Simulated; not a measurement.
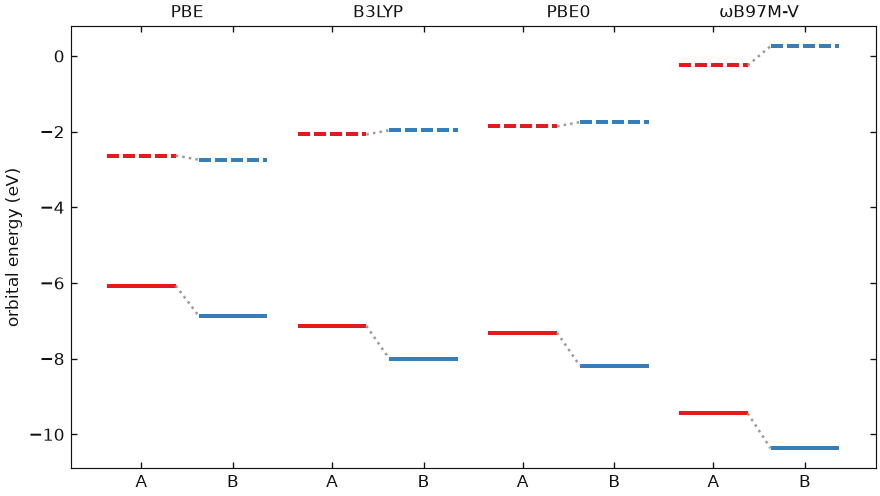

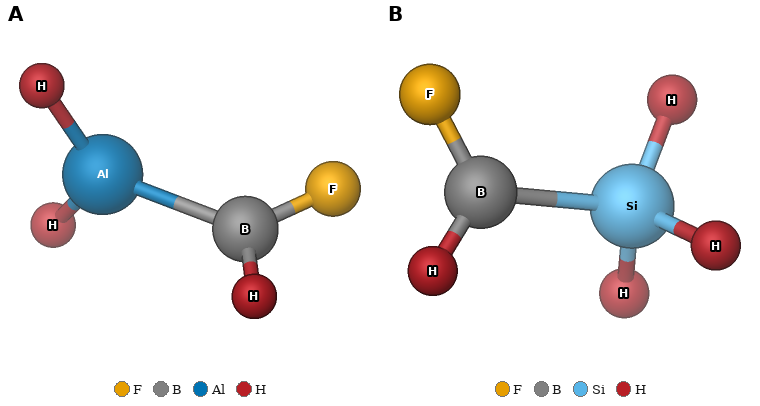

One change: A, AlBH₃F (SMILES F[BH][AlH2]), becomes B, BSiH₄F (SMILES FB[SiH3]). AlH₂ on B is replaced by SiH₃. HOMO (solid) and LUMO (dashed) computed in def2-TZVPP at PBE0-D4/def2-TZVP geometries, both minima by their frequencies, gas phase. Empty levels above zero depend strongly on the basis.

What does the change do to HOMO and LUMO?

PBE: the HOMO falls by 0.79 eV, the LUMO falls by 0.11 eV, and the separation goes from 3.44 to 4.12 eV. B3LYP: the HOMO falls by 0.87 eV, the LUMO rises by 0.11 eV, and the separation goes from 5.06 to 6.04 eV. PBE0: the HOMO falls by 0.88 eV, the LUMO rises by 0.11 eV, and the separation goes from 5.46 to 6.44 eV. ωB97M-V: the HOMO falls by 0.93 eV, the LUMO rises by 0.51 eV, and the separation goes from 9.20 to 10.63 eV.

Do the functionals agree on the effect?

Not on every direction; the HOMO shift lies between −0.93 and −0.79 eV and the LUMO shift between −0.11 and 0.51 eV, while the separations themselves differ by up to 6.5 eV between functionals.
